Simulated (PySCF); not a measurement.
**Mg2H4O2 ((HMg-mu-OH)2) at HF/x2c-TZVPPall (sfX2C)**

What is the vertical ionisation energy of Mg2H4O2 ((HMg-mu-OH)2) at HF/x2c-TZVPPall (sfX2C)? Input form: a Python script.

Program for the calculation: PySCF 2.14.0.

## Step 1: Starting point

Mg2H4O2: 8 atoms, total charge 0, spin state singlet. Geometry: a GFN2-xTB relaxation, a rough one for these elements and not checked as a minimum.

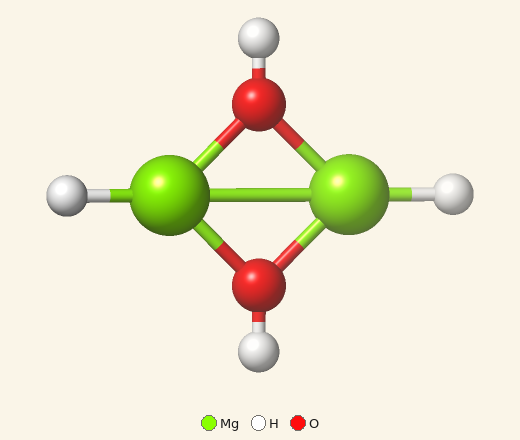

Viewed from a chosen angle; magnesium green, hydrogen white, oxygen red.

## Step 2: The energy at HF/x2c-TZVPPall (sfX2C)

job.py reads:

```python
from pyscf import gto, scf

mol = gto.Mole()
mol.atom = '''
Mg    -0.964940    -0.863490     0.319700
H     -2.089330    -1.831890     0.720620
O     -0.813160     0.598610    -0.837060
Mg     0.963280     0.866950    -0.315910
H      2.060400     1.891370    -0.647380
O      0.823000    -0.618730     0.812500
H     -1.404800     1.032020    -1.451760
H      1.425560    -1.074830     1.399280
'''
mol.charge = 0
mol.verbose = 3
mol.basis = 'x2c-tzvppall'
mol.max_memory = 1860
mol.build()

mf = scf.RHF(mol)
mf = mf.x2c()
mf.conv_tol = 1e-10
mf.kernel()
if not mf.converged:
    mf = mf.newton().run(mf.mo_coeff, mf.mo_occ)

energy = mf.e_tot
print('E(%s) = %.9f' % ('HF', energy))
```

Started as:

```console
$ OMP_NUM_THREADS=1 python job.py
```

What it wrote:

```text
converged SCF energy = -552.188765401401
E(HF) = -552.188765401
```

Run time: 9.6 s. Hardware: 1 thread of INTEL XEON PLATINUM 8581C at 2.30GHz (Emerald Rapids), shared host; peak memory 1.2 GiB.

## Step 3: The doublet cation at the same level

input.py reads:

```python
from pyscf import gto

molecule = gto.Mole()
molecule.atom = '''
Mg    -1.823472    -1.631760     0.604145
H     -3.948261    -3.461770     1.361774
O     -1.536650     1.131209    -1.581814
Mg     1.820335     1.638298    -0.596983
H      3.893592     3.574171    -1.223371
O      1.555245    -1.169230     1.535402
H     -2.654687     1.950235    -2.743429
H      2.693918    -2.031134     2.644256
'''
molecule.unit = 'bohr'
molecule.verbose = 3
molecule.spin = 1
molecule.basis = 'x2c-tzvppall'
molecule.max_memory = 1860
molecule.charge = 1
molecule.build()

myscf = molecule.UHF()
myscf = myscf.x2c()
myscf.conv_tol = 1e-10
myscf.kernel()
if not myscf.converged:
    myscf = myscf.newton().run(myscf.mo_coeff, myscf.mo_occ)

e_tot = myscf.e_tot
print('E(%s) = %.9f' % ('HF', e_tot))
```

Started as:

```console
$ OMP_NUM_THREADS=1 python input.py
```

What it wrote:

```text
converged SCF energy = -551.841639385127  <S^2> = 0.84156412  2S+1 = 2.0895589
E(HF) = -551.841639385
```

It took 19 s on 1 thread of INTEL XEON PLATINUM 8581C at 2.30GHz (Emerald Rapids), shared host; peak memory 1.2 GiB.

## Step 4: Outcome

Level: HF/x2c-TZVPPall (sfX2C).

| quantity | value |
| --- | --- |
| singlet Mg2H4O2: total energy | -552.18877 Eh |
| singlet Mg2H4O2: dipole moment | 0.25 D |
| singlet Mg2H4O2: HOMO energy | -10.26 eV |
| singlet Mg2H4O2: LUMO energy | 1.65 eV |
| singlet Mg2H4O2: HOMO–LUMO gap | 11.91 eV |
| doublet cation: total energy | -551.84164 Eh |
| doublet cation: HOMO energy (highest over α and β) | -11.96 eV |
| doublet cation: LUMO energy (lowest over α and β) | -8.81 eV |
| doublet cation: ⟨S²⟩ | 0.842 |
| vertical ionisation energy (to the doublet cation) | 9.446 eV |

What this shows: The vertical ionisation energy comes to 9.45 eV (911 kJ/mol). −ε(HOMO) before ionisation, 10.26 eV, is 0.82 eV above this ionisation energy. Mulliken charges (singlet Mg2H4O2) run from -0.89 on O3 to +1.03 on Mg1. Mulliken charges (doublet cation) run from -0.88 on O3 to +1.23 on Mg1; they depend strongly on the basis.
